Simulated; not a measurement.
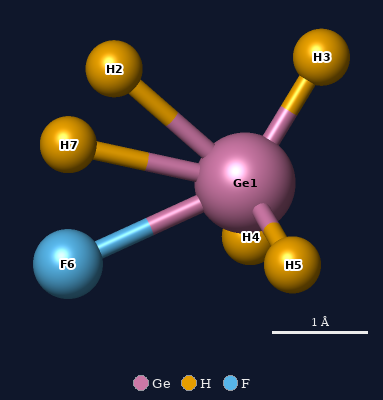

Figure 1. The structure as given in the input (ball-and-stick view, seen at a tilt; atoms are numbered from 1 in the order of the input). Sticks mark near contacts. Bond lengths as drawn: F–Ge 2.06 Å and Ge–H 1.53 to 1.94 Å.

# Molecular dynamics, with input and output: GeH₅F (part 1 of 5)

GeH₅F, computed with RKS PBE0-D4/def2-mTZVP.

It belongs to a series of runs on one base structure; here: dynamics from the highest image of the converged band. Figures and captions count atoms from 1; the log counts them from 0 in places.

Input
```yaml
crystal:
  periodic: [false, false, false]
  atoms:
    - { symbol: Ge, position_ang: [-0.172135, -2.0e-06, -0.106888] }
    - { symbol: H, position_ang: [-0.014775, -1.1e-05, 1.754362] }
    - { symbol: H, position_ang: [1.371994, -2.2e-05, 0.025732] }
    - { symbol: H, position_ang: [-0.583428, 1.31554, -0.764904] }
    - { symbol: H, position_ang: [-0.583463, -1.315531, -0.764907] }
    - { symbol: F, position_ang: [-1.960458, 2.2e-05, 0.918469] }
    - { symbol: H, position_ang: [-0.944036, 3.0e-06, 1.671237] }
basis:
  gaussian: { orbitals: def2-mTZVP }
hamiltonian:
  xc: pbe0
  dispersion: d4
md:
  timestep: 0.5
  n_steps: 200
  ensemble: nve
  temperature: 100.0
  initial_velocities: maxwell_boltzmann
  seed: 9132
```

Run as:
```bash
dft run input.yaml --threads 1 --pin off --max-ram 2048MiB --backend cpu --events-out ev --progress --plain --runs-dir out
```

The program's output
```
Engine: dft, x86_64-unknown-linux-gnu
Functional definition: PBE0
  parameter a = 0.25
  parameter kappa = 0.804
  parameter beta = 0.06672455060314922
  exchange = (1 - a)*pbe_x(kappa = kappa, mu = beta*pi^2/3) + a*exact_x
  correlation = pbe_c(beta = beta)
707 factors; integrals over basis functions are off by at most 6.2e-4 eV
mean field evaluation 1: about -59303.4948 eV, gradient 3.8e1 eV
mean field evaluation 2: about -59297.2787 eV, gradient 7.6e1 eV
mean field evaluation 4: about -59305.3889 eV, gradient 2.4e0 eV
mean field evaluation 8: about -59305.4011 eV, gradient 3.6e-2 eV
mean field -59305.40112141 eV, -2179.4332925673 hartree, gradient 3.7e-5 eV, S^2 0.000000; 0 other end points of the search recorded, 0 dependent functions left out
the calculation of the forces begins
reference -59305.40114698 eV, -2179.4332935067 hartree; 23, 23 occupied and 47, 47 virtual orbitals, 707 factors
md step     0: t =     0.00 fs  T =   100.0 K  F+E_penalty+E_count = -59305.46497345 eV  E_kin = 0.064630 eV  conserved = -59305.40034345 eV  (23 SCF iters)
these checks for a lower state are left out or cut short: starts, cluster_reference, orbital_swaps, neighbouring_geometries, increment
707 factors; integrals over basis functions are off by at most 6.2e-4 eV
mean field evaluation 16: about -59305.3991 eV, gradient 4.5e-1 eV
mean field -59305.39965046 eV, -2179.4332385106 hartree, gradient 1.7e-5 eV, S^2 0.000000; 0 other end points of the search recorded, 0 dependent functions left out
the calculation of the forces begins
reference -59305.39967604 eV, -2179.4332394509 hartree; 23, 23 occupied and 47, 47 virtual orbitals, 707 factors
md step     1: t =     0.50 fs  T =    98.1 K  F+E_penalty+E_count = -59305.46372982 eV  E_kin = 0.063401 eV  conserved = -59305.40032898 eV  (22 SCF iters)
[... from here on the SCF iterations and repeated set-up lines of each step are left out, up to the last step ...]
md step     2: t =     1.00 fs  T =    92.4 K  F+E_penalty+E_count = -59305.46000150 eV  E_kin = 0.059706 eV  conserved = -59305.40029570 eV  (22 SCF iters)
md step     3: t =     1.50 fs  T =    83.6 K  F+E_penalty+E_count = -59305.45430055 eV  E_kin = 0.054051 eV  conserved = -59305.40024936 eV  (22 SCF iters)
md step     4: t =     2.00 fs  T =    73.0 K  F+E_penalty+E_count = -59305.44735116 eV  E_kin = 0.047154 eV  conserved = -59305.40019675 eV  (22 SCF iters)
md step     5: t =     2.50 fs  T =    61.6 K  F+E_penalty+E_count = -59305.43998118 eV  E_kin = 0.039836 eV  conserved = -59305.40014488 eV  (22 SCF iters)
md step     6: t =     3.00 fs  T =    50.9 K  F+E_penalty+E_count = -59305.43301102 eV  E_kin = 0.032911 eV  conserved = -59305.40009993 eV  (22 SCF iters)
md step     7: t =     3.50 fs  T =    41.9 K  F+E_penalty+E_count = -59305.42715389 eV  E_kin = 0.027087 eV  conserved = -59305.40006689 eV  (22 SCF iters)
md step     8: t =     4.00 fs  T =    35.4 K  F+E_penalty+E_count = -59305.42293555 eV  E_kin = 0.022886 eV  conserved = -59305.40004915 eV  (22 SCF iters)
md step     9: t =     4.50 fs  T =    31.9 K  F+E_penalty+E_count = -59305.42063989 eV  E_kin = 0.020592 eV  conserved = -59305.40004804 eV  (21 SCF iters)
md step    10: t =     5.00 fs  T =    31.3 K  F+E_penalty+E_count = -59305.42028519 eV  E_kin = 0.020222 eV  conserved = -59305.40006322 eV  (23 SCF iters)
md step    11: t =     5.50 fs  T =    33.3 K  F+E_penalty+E_count = -59305.42163114 eV  E_kin = 0.021539 eV  conserved = -59305.40009230 eV  (22 SCF iters)
md step    12: t =     6.00 fs  T =    37.3 K  F+E_penalty+E_count = -59305.42421778 eV  E_kin = 0.024087 eV  conserved = -59305.40013107 eV  (22 SCF iters)
md step    13: t =     6.50 fs  T =    42.2 K  F+E_penalty+E_count = -59305.42743388 eV  E_kin = 0.027260 eV  conserved = -59305.40017383 eV  (23 SCF iters)
md step    14: t =     7.00 fs  T =    47.0 K  F+E_penalty+E_count = -59305.43060916 eV  E_kin = 0.030395 eV  conserved = -59305.40021383 eV  (23 SCF iters)
md step    15: t =     7.50 fs  T =    50.9 K  F+E_penalty+E_count = -59305.43312185 eV  E_kin = 0.032878 eV  conserved = -59305.40024413 eV  (22 SCF iters)
md step    16: t =     8.00 fs  T =    53.0 K  F+E_penalty+E_count = -59305.43450819 eV  E_kin = 0.034249 eV  conserved = -59305.40025872 eV  (22 SCF iters)
md step    17: t =     8.50 fs  T =    53.1 K  F+E_penalty+E_count = -59305.43455648 eV  E_kin = 0.034303 eV  conserved = -59305.40025363 eV  (22 SCF iters)
md step    18: t =     9.00 fs  T =    51.3 K  F+E_penalty+E_count = -59305.43336686 eV  E_kin = 0.033139 eV  conserved = -59305.40022821 eV  (22 SCF iters)
md step    19: t =     9.50 fs  T =    48.2 K  F+E_penalty+E_count = -59305.43135933 eV  E_kin = 0.031174 eV  conserved = -59305.40018571 eV  (22 SCF iters)
md step    20: t =    10.00 fs  T =    45.0 K  F+E_penalty+E_count = -59305.42922044 eV  E_kin = 0.029087 eV  conserved = -59305.40013313 eV  (26 SCF iters)
md step    21: t =    10.50 fs  T =    42.9 K  F+E_penalty+E_count = -59305.42779231 eV  E_kin = 0.027712 eV  conserved = -59305.40008006 eV  (24 SCF iters)
md step    22: t =    11.00 fs  T =    43.1 K  F+E_penalty+E_count = -59305.42792285 eV  E_kin = 0.027886 eV  conserved = -59305.40003644 eV  (23 SCF iters)
md step    23: t =    11.50 fs  T =    46.9 K  F+E_penalty+E_count = -59305.43031084 eV  E_kin = 0.030301 eV  conserved = -59305.40001016 eV  (23 SCF iters)
md step    24: t =    12.00 fs  T =    54.7 K  F+E_penalty+E_count = -59305.43538430 eV  E_kin = 0.035380 eV  conserved = -59305.40000474 eV  (23 SCF iters)
md step    25: t =    12.50 fs  T =    66.9 K  F+E_penalty+E_count = -59305.44324562 eV  E_kin = 0.043227 eV  conserved = -59305.40001847 eV  (24 SCF iters)
md step    26: t =    13.00 fs  T =    83.0 K  F+E_penalty+E_count = -59305.45369823 eV  E_kin = 0.053653 eV  conserved = -59305.40004501 eV  (29 SCF iters)
md step    27: t =    13.50 fs  T =   102.5 K  F+E_penalty+E_count = -59305.46634619 eV  E_kin = 0.066271 eV  conserved = -59305.40007504 eV  (28 SCF iters)
md step    28: t =    14.00 fs  T =   124.8 K  F+E_penalty+E_count = -59305.48073878 eV  E_kin = 0.080639 eV  conserved = -59305.40009935 eV  (28 SCF iters)
md step    29: t =    14.50 fs  T =   149.2 K  F+E_penalty+E_count = -59305.49651930 eV  E_kin = 0.096408 eV  conserved = -59305.40011086 eV  (28 SCF iters)
md step    30: t =    15.00 fs  T =   175.5 K  F+E_penalty+E_count = -59305.51354166 eV  E_kin = 0.113435 eV  conserved = -59305.40010649 eV  (29 SCF iters)
md step    31: t =    15.50 fs  T =   204.0 K  F+E_penalty+E_count = -59305.53192545 eV  E_kin = 0.131837 eV  conserved = -59305.40008838 eV  (29 SCF iters)
md step    32: t =    16.00 fs  T =   235.1 K  F+E_penalty+E_count = -59305.55203270 eV  E_kin = 0.151968 eV  conserved = -59305.40006515 eV  (29 SCF iters)
md step    33: t =    16.50 fs  T =   269.7 K  F+E_penalty+E_count = -59305.57435704 eV  E_kin = 0.174307 eV  conserved = -59305.40004985 eV  (28 SCF iters)
md step    34: t =    17.00 fs  T =   308.3 K  F+E_penalty+E_count = -59305.59934259 eV  E_kin = 0.199285 eV  conserved = -59305.40005767 eV  (28 SCF iters)
md step    35: t =    17.50 fs  T =   351.3 K  F+E_penalty+E_count = -59305.62717631 eV  E_kin = 0.227077 eV  conserved = -59305.40009948 eV  (27 SCF iters)
md step    36: t =    18.00 fs  T =   398.4 K  F+E_penalty+E_count = -59305.65764200 eV  E_kin = 0.257468 eV  conserved = -59305.40017440 eV  (27 SCF iters)
md step    37: t =    18.50 fs  T =   448.5 K  F+E_penalty+E_count = -59305.69014293 eV  E_kin = 0.289879 eV  conserved = -59305.40026349 eV  (27 SCF iters)
md step    38: t =    19.00 fs  T =   500.8 K  F+E_penalty+E_count = -59305.72397529 eV  E_kin = 0.323645 eV  conserved = -59305.40032986 eV  (27 SCF iters, 3 dispersion substeps)
md step    39: t =    19.50 fs  T =   554.6 K  F+E_penalty+E_count = -59305.75879934 eV  E_kin = 0.358455 eV  conserved = -59305.40034465 eV  (27 SCF iters, 3 dispersion substeps)
md step    40: t =    20.00 fs  T =   610.7 K  F+E_penalty+E_count = -59305.79503341 eV  E_kin = 0.394720 eV  conserved = -59305.40031376 eV  (23 SCF iters, 3 dispersion substeps)
md step    41: t =    20.50 fs  T =   670.5 K  F+E_penalty+E_count = -59305.83366575 eV  E_kin = 0.433361 eV  conserved = -59305.40030503 eV  (27 SCF iters, 3 dispersion substeps)
md step    42: t =    21.00 fs  T =   734.6 K  F+E_penalty+E_count = -59305.87519195 eV  E_kin = 0.474772 eV  conserved = -59305.40042013 eV  (27 SCF iters, 3 dispersion substeps)
md step    43: t =    21.50 fs  T =   800.6 K  F+E_penalty+E_count = -59305.91815396 eV  E_kin = 0.517449 eV  conserved = -59305.40070538 eV  (27 SCF iters, 3 dispersion substeps)
md step    44: t =    22.00 fs  T =   862.6 K  F+E_penalty+E_count = -59305.95855686 eV  E_kin = 0.557478 eV  conserved = -59305.40107871 eV  (27 SCF iters, 3 dispersion substeps)
md step    45: t =    22.50 fs  T =   912.6 K  F+E_penalty+E_count = -59305.99116534 eV  E_kin = 0.589808 eV  conserved = -59305.40135686 eV  (27 SCF iters, 3 dispersion substeps)
md step    46: t =    23.00 fs  T =   945.2 K  F+E_penalty+E_count = -59306.01225224 eV  E_kin = 0.610883 eV  conserved = -59305.40136890 eV  (27 SCF iters, 3 dispersion substeps)
md step    47: t =    23.50 fs  T =   961.0 K  F+E_penalty+E_count = -59306.02214437 eV  E_kin = 0.621085 eV  conserved = -59305.40105923 eV  (26 SCF iters, 3 dispersion substeps)
md step    48: t =    24.00 fs  T =   967.9 K  F+E_penalty+E_count = -59306.02603897 eV  E_kin = 0.625525 eV  conserved = -59305.40051396 eV  (27 SCF iters, 3 dispersion substeps)
md step    49: t =    24.50 fs  T =   979.0 K  F+E_penalty+E_count = -59306.03267104 eV  E_kin = 0.632753 eV  conserved = -59305.39991783 eV  (27 SCF iters, 3 dispersion substeps)
md step    50: t =    25.00 fs  T =  1008.8 K  F+E_penalty+E_count = -59306.05145950 eV  E_kin = 0.651979 eV  conserved = -59305.39948098 eV  (27 SCF iters, 3 dispersion substeps)
md step    51: t =    25.50 fs  T =  1067.5 K  F+E_penalty+E_count = -59306.08926298 eV  E_kin = 0.689900 eV  conserved = -59305.39936319 eV  (27 SCF iters, 3 dispersion substeps)
md step    52: t =    26.00 fs  T =  1157.8 K  F+E_penalty+E_count = -59306.14791441 eV  E_kin = 0.748296 eV  conserved = -59305.39961831 eV  (27 SCF iters, 3 dispersion substeps)
md step    53: t =    26.50 fs  T =  1273.7 K  F+E_penalty+E_count = -59306.22338760 eV  E_kin = 0.823211 eV  conserved = -59305.40017625 eV  (26 SCF iters, 3 dispersion substeps)
md step    54: t =    27.00 fs  T =  1401.9 K  F+E_penalty+E_count = -59306.30688252 eV  E_kin = 0.906018 eV  conserved = -59305.40086434 eV  (28 SCF iters, 3 dispersion substeps)
md step    55: t =    27.50 fs  T =  1525.7 K  F+E_penalty+E_count = -59306.38751283 eV  E_kin = 0.986056 eV  conserved = -59305.40145663 eV  (26 SCF iters, 3 dispersion substeps)
md step    56: t =    28.00 fs  T =  1630.9 K  F+E_penalty+E_count = -59306.45581664 eV  E_kin = 1.054069 eV  conserved = -59305.40174738 eV  (27 SCF iters, 3 dispersion substeps)
md step    57: t =    28.50 fs  T =  1710.1 K  F+E_penalty+E_count = -59306.50691640 eV  E_kin = 1.105268 eV  conserved = -59305.40164791 eV  (27 SCF iters, 3 dispersion substeps)
md step    58: t =    29.00 fs  T =  1764.7 K  F+E_penalty+E_count = -59306.54182442 eV  E_kin = 1.140553 eV  conserved = -59305.40127154 eV  (22 SCF iters, 3 dispersion substeps)
md step    59: t =    29.50 fs  T =  1802.3 K  F+E_penalty+E_count = -59306.56571822 eV  E_kin = 1.164818 eV  conserved = -59305.40089996 eV  (27 SCF iters, 3 dispersion substeps)
md step    60: t =    30.00 fs  T =  1830.5 K  F+E_penalty+E_count = -59306.58381735 eV  E_kin = 1.183039 eV  conserved = -59305.40077862 eV  (27 SCF iters, 3 dispersion substeps)
md step    61: t =    30.50 fs  T =  1852.0 K  F+E_penalty+E_count = -59306.59784034 eV  E_kin = 1.196931 eV  conserved = -59305.40090936 eV  (27 SCF iters, 3 dispersion substeps)
md step    62: t =    31.00 fs  T =  1864.3 K  F+E_penalty+E_count = -59306.60596014 eV  E_kin = 1.204887 eV  conserved = -59305.40107345 eV  (27 SCF iters, 3 dispersion substeps)
md step    63: t =    31.50 fs  T =  1864.3 K  F+E_penalty+E_count = -59306.60594417 eV  E_kin = 1.204893 eV  conserved = -59305.40105070 eV  (27 SCF iters, 3 dispersion substeps)
md step    64: t =    32.00 fs  T =  1853.0 K  F+E_penalty+E_count = -59306.59838762 eV  E_kin = 1.197602 eV  conserved = -59305.40078589 eV  (28 SCF iters, 3 dispersion substeps)
md step    65: t =    32.50 fs  T =  1836.9 K  F+E_penalty+E_count = -59306.58759219 eV  E_kin = 1.187214 eV  conserved = -59305.40037770 eV  (27 SCF iters, 3 dispersion substeps)
md step    66: t =    33.00 fs  T =  1826.0 K  F+E_penalty+E_count = -59306.58010653 eV  E_kin = 1.180127 eV  conserved = -59305.39997975 eV  (27 SCF iters, 3 dispersion substeps)
md step    67: t =    33.50 fs  T =  1829.8 K  F+E_penalty+E_count = -59306.58233226 eV  E_kin = 1.182610 eV  conserved = -59305.39972254 eV  (27 SCF iters, 3 dispersion substeps)
md step    68: t =    34.00 fs  T =  1854.8 K  F+E_penalty+E_count = -59306.59842126 eV  E_kin = 1.198738 eV  conserved = -59305.39968286 eV  (27 SCF iters, 3 dispersion substeps)
md step    69: t =    34.50 fs  T =  1901.8 K  F+E_penalty+E_count = -59306.62901021 eV  E_kin = 1.229131 eV  conserved = -59305.39987934 eV  (27 SCF iters, 3 dispersion substeps)
md step    70: t =    35.00 fs  T =  1966.0 K  F+E_penalty+E_count = -59306.67092394 eV  E_kin = 1.270655 eV  conserved = -59305.40026910 eV  (27 SCF iters, 3 dispersion substeps)
md step    71: t =    35.50 fs  T =  2038.0 K  F+E_penalty+E_count = -59306.71790705 eV  E_kin = 1.317164 eV  conserved = -59305.40074315 eV  (26 SCF iters, 3 dispersion substeps)
md step    72: t =    36.00 fs  T =  2106.3 K  F+E_penalty+E_count = -59306.76241367 eV  E_kin = 1.361274 eV  conserved = -59305.40113986 eV  (26 SCF iters, 3 dispersion substeps)
md step    73: t =    36.50 fs  T =  2161.3 K  F+E_penalty+E_count = -59306.79815925 eV  E_kin = 1.396849 eV  conserved = -59305.40131003 eV  (27 SCF iters, 3 dispersion substeps)
md step    74: t =    37.00 fs  T =  2198.9 K  F+E_penalty+E_count = -59306.82238141 eV  E_kin = 1.421152 eV  conserved = -59305.40122935 eV  (27 SCF iters, 3 dispersion substeps)
md step    75: t =    37.50 fs  T =  2220.5 K  F+E_penalty+E_count = -59306.83615563 eV  E_kin = 1.435092 eV  conserved = -59305.40106399 eV  (23 SCF iters, 3 dispersion substeps)
md step    76: t =    38.00 fs  T =  2229.5 K  F+E_penalty+E_count = -59306.84195104 eV  E_kin = 1.440900 eV  conserved = -59305.40105154 eV  (27 SCF iters, 3 dispersion substeps)
md step    77: t =    38.50 fs  T =  2226.5 K  F+E_penalty+E_count = -59306.84024579 eV  E_kin = 1.438998 eV  conserved = -59305.40124786 eV  (27 SCF iters, 3 dispersion substeps)
md step    78: t =    39.00 fs  T =  2208.5 K  F+E_penalty+E_count = -59306.82876455 eV  E_kin = 1.427336 eV  conserved = -59305.40142879 eV  (27 SCF iters, 3 dispersion substeps)
md step    79: t =    39.50 fs  T =  2172.9 K  F+E_penalty+E_count = -59306.80565221 eV  E_kin = 1.404352 eV  conserved = -59305.40129971 eV  (27 SCF iters, 3 dispersion substeps)
md step    80: t =    40.00 fs  T =  2124.2 K  F+E_penalty+E_count = -59306.77364656 eV  E_kin = 1.372869 eV  conserved = -59305.40077753 eV  (27 SCF iters, 3 dispersion substeps)
md step    81: t =    40.50 fs  T =  2075.2 K  F+E_penalty+E_count = -59306.74125431 eV  E_kin = 1.341197 eV  conserved = -59305.40005700 eV  (27 SCF iters, 3 dispersion substeps)
md step    82: t =    41.00 fs  T =  2043.0 K  F+E_penalty+E_count = -59306.71986718 eV  E_kin = 1.320406 eV  conserved = -59305.39946091 eV  (27 SCF iters, 3 dispersion substeps)
md step    83: t =    41.50 fs  T =  2041.9 K  F+E_penalty+E_count = -59306.71890904 eV  E_kin = 1.319666 eV  conserved = -59305.39924352 eV  (27 SCF iters, 3 dispersion substeps)
md step    84: t =    42.00 fs  T =  2077.1 K  F+E_penalty+E_count = -59306.74191815 eV  E_kin = 1.342439 eV  conserved = -59305.39947936 eV  (27 SCF iters, 3 dispersion substeps)
md step    85: t =    42.50 fs  T =  2143.3 K  F+E_penalty+E_count = -59306.78528777 eV  E_kin = 1.385218 eV  conserved = -59305.40006948 eV  (27 SCF iters, 3 dispersion substeps)
md step    86: t =    43.00 fs  T =  2226.3 K  F+E_penalty+E_count = -59306.83967015 eV  E_kin = 1.438852 eV  conserved = -59305.40081784 eV  (27 SCF iters, 3 dispersion substeps)
md step    87: t =    43.50 fs  T =  2307.7 K  F+E_penalty+E_count = -59306.89297886 eV  E_kin = 1.491472 eV  conserved = -59305.40150644 eV  (27 SCF iters, 3 dispersion substeps)
md step    88: t =    44.00 fs  T =  2370.3 K  F+E_penalty+E_count = -59306.93386348 eV  E_kin = 1.531928 eV  conserved = -59305.40193538 eV  (27 SCF iters, 3 dispersion substeps)
md step    89: t =    44.50 fs  T =  2402.9 K  F+E_penalty+E_count = -59306.95494683 eV  E_kin = 1.552989 eV  conserved = -59305.40195832 eV  (26 SCF iters, 3 dispersion substeps)
md step    90: t =    45.00 fs  T =  2403.8 K  F+E_penalty+E_count = -59306.95515295 eV  E_kin = 1.553597 eV  conserved = -59305.40155601 eV  (27 SCF iters, 3 dispersion substeps)
md step    91: t =    45.50 fs  T =  2381.3 K  F+E_penalty+E_count = -59306.93996887 eV  E_kin = 1.539053 eV  conserved = -59305.40091577 eV  (27 SCF iters, 3 dispersion substeps)
md step    92: t =    46.00 fs  T =  2349.1 K  F+E_penalty+E_count = -59306.91858188 eV  E_kin = 1.518199 eV  conserved = -59305.40038287 eV  (27 SCF iters, 3 dispersion substeps)
md step    93: t =    46.50 fs  T =  2318.7 K  F+E_penalty+E_count = -59306.89879230 eV  E_kin = 1.498574 eV  conserved = -59305.40021855 eV  (23 SCF iters, 3 dispersion substeps)
md step    94: t =    47.00 fs  T =  2294.3 K  F+E_penalty+E_count = -59306.88320696 eV  E_kin = 1.482827 eV  conserved = -59305.40038022 eV  (26 SCF iters, 3 dispersion substeps)
md step    95: t =    47.50 fs  T =  2273.2 K  F+E_penalty+E_count = -59306.86978424 eV  E_kin = 1.469195 eV  conserved = -59305.40058957 eV  (27 SCF iters, 3 dispersion substeps)
md step    96: t =    48.00 fs  T =  2251.6 K  F+E_penalty+E_count = -59306.85579880 eV  E_kin = 1.455196 eV  conserved = -59305.40060245 eV  (27 SCF iters, 3 dispersion substeps)
md step    97: t =    48.50 fs  T =  2229.7 K  F+E_penalty+E_count = -59306.84142335 eV  E_kin = 1.441046 eV  conserved = -59305.40037735 eV  (27 SCF iters, 3 dispersion substeps)
md step    98: t =    49.00 fs  T =  2213.2 K  F+E_penalty+E_count = -59306.83041843 eV  E_kin = 1.430384 eV  conserved = -59305.40003492 eV  (27 SCF iters, 3 dispersion substeps)
md step    99: t =    49.50 fs  T =  2210.4 K  F+E_penalty+E_count = -59306.82834500 eV  E_kin = 1.428606 eV  conserved = -59305.39973887 eV  (27 SCF iters, 3 dispersion substeps)
md step   100: t =    50.00 fs  T =  2228.7 K  F+E_penalty+E_count = -59306.84001289 eV  E_kin = 1.440398 eV  conserved = -59305.39961497 eV  (27 SCF iters, 3 dispersion substeps)
md step   101: t =    50.50 fs  T =  2271.0 K  F+E_penalty+E_count = -59306.86744693 eV  E_kin = 1.467721 eV  conserved = -59305.39972634 eV  (27 SCF iters, 3 dispersion substeps)
md step   102: t =    51.00 fs  T =  2334.5 K  F+E_penalty+E_count = -59306.90884622 eV  E_kin = 1.508774 eV  conserved = -59305.40007210 eV  (27 SCF iters, 3 dispersion substeps)
md step   103: t =    51.50 fs  T =  2410.7 K  F+E_penalty+E_count = -59306.95861290 eV  E_kin = 1.558028 eV  conserved = -59305.40058508 eV  (27 SCF iters, 3 dispersion substeps)
md step   104: t =    52.00 fs  T =  2487.0 K  F+E_penalty+E_count = -59307.00848730 eV  E_kin = 1.607359 eV  conserved = -59305.40112846 eV  (27 SCF iters, 3 dispersion substeps)
md step   105: t =    52.50 fs  T =  2550.3 K  F+E_penalty+E_count = -59307.04977965 eV  E_kin = 1.648262 eV  conserved = -59305.40151806 eV  (27 SCF iters, 3 dispersion substeps)
md step   106: t =    53.00 fs  T =  2591.1 K  F+E_penalty+E_count = -59307.07625802 eV  E_kin = 1.674655 eV  conserved = -59305.40160313 eV  (28 SCF iters, 3 dispersion substeps)
md step   107: t =    53.50 fs  T =  2607.2 K  F+E_penalty+E_count = -59307.08640150 eV  E_kin = 1.685012 eV  conserved = -59305.40138902 eV  (27 SCF iters, 3 dispersion substeps)
md step   108: t =    54.00 fs  T =  2602.8 K  F+E_penalty+E_count = -59307.08325399 eV  E_kin = 1.682173 eV  conserved = -59305.40108094 eV  (27 SCF iters, 3 dispersion substeps)
md step   109: t =    54.50 fs  T =  2584.7 K  F+E_penalty+E_count = -59307.07139983 eV  E_kin = 1.670476 eV  conserved = -59305.40092349 eV  (27 SCF iters, 3 dispersion substeps)
```

Timing: the PBE0-D4/def2-mTZVP dynamics run behind this (7 atoms in its input) took 7.1 min on one thread of Intel Xeon at 2.7 GHz, with a peak memory of 0.14 GiB. The host was shared, so the time is rough. The program was a development build.
